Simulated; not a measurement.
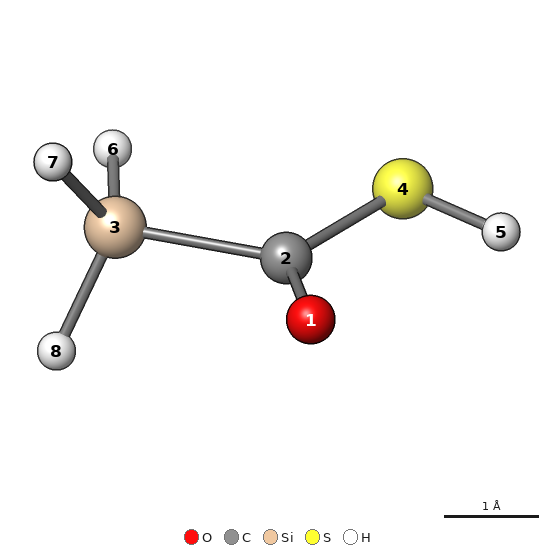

Computed geometry: PBE0-D4/def2-TZVP optimisation.

> What is the geometry at C2?

C2 has 3 neighbours (O1 at 1.20, Si3 at 1.93, S4 at 1.79 Å); the arrangement is trigonal planar.

> How are the neighbours of atom 4 arranged?

S4 has 2 neighbours (C2 at 1.79, H5 at 1.35 Å); the arrangement is bent.

> Describe the coordination of atom 3.

Si3 has 4 neighbours (C2 at 1.93, H6 at 1.48, H7 at 1.48, H8 at 1.48 Å); the arrangement is tetrahedral.

The PBE0-D4/def2-TZVP relaxation behind this (8 atoms in its input) took 32 s of wall time on 4 threads of Intel Xeon at 2.5 GHz. The host was shared, and the program was a development build.
